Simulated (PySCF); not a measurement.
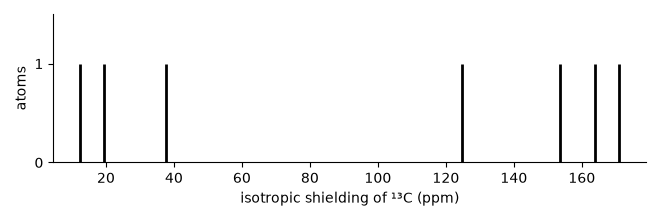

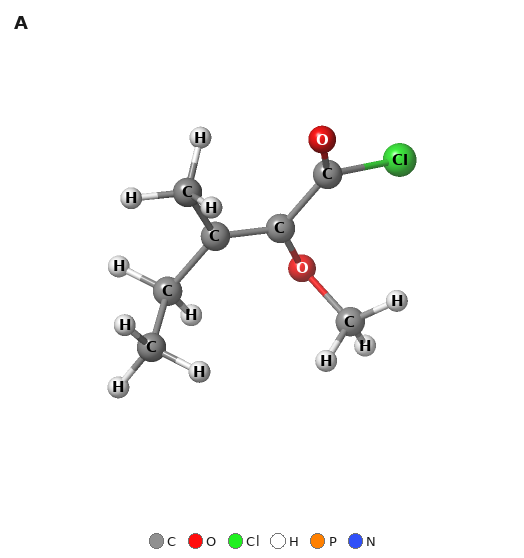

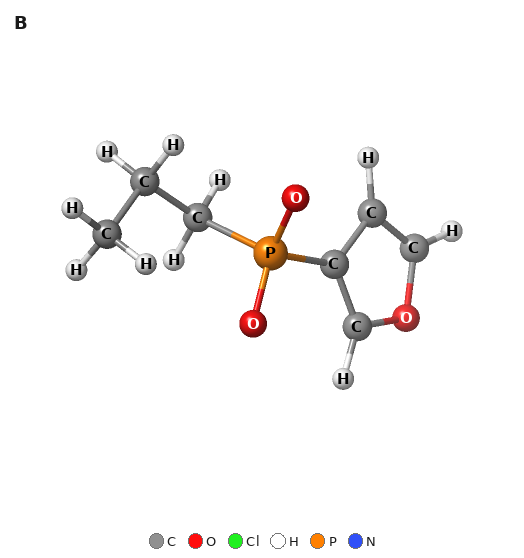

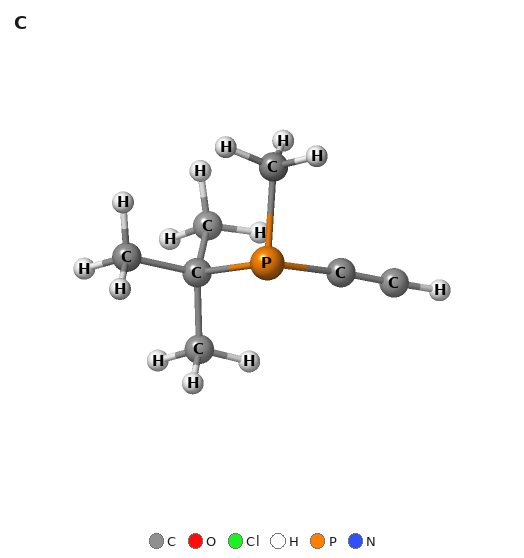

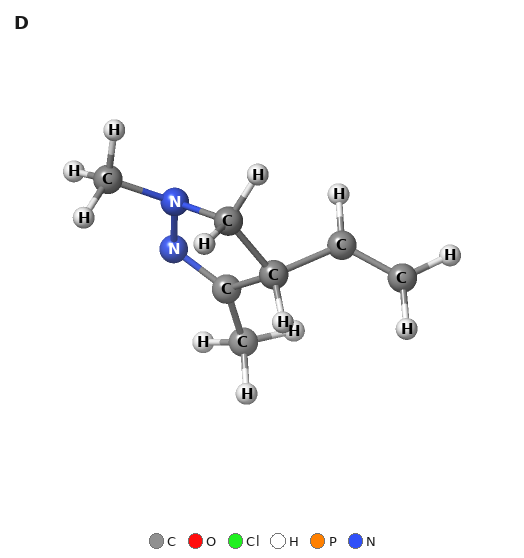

The sticks are computed shieldings of one of the molecules, for one fixed geometry (GFN2-xTB) with near-equal lines merged to their mean. Low shielding means a high chemical shift. Method: GIAO PBE0/pcSseg-1 NMR shielding, non-relativistic, gas phase (PySCF 2.14.0).

**Match the spectrum to a structure.**

A, `CC/C(C)=C(\OC)C(=O)Cl`. Its 7 C atoms give lines at 12.4, 19.3, 37.5, 124.6, 153.6, 163.8, 171.0 ppm.

The geometry is semi-empirical. Around P such bond lengths and angles can be off by a tenth of an ångström or more and by several degrees, and values that hang on the shape move with them.

Cost: 4 timed runs behind this (PBE0/pcSseg-1 NMR shielding; inputs of 21 atoms) took 40 to 58 s of wall time each, on one thread of Arm Neoverse V1. The hosts were shared, so the times are rough.
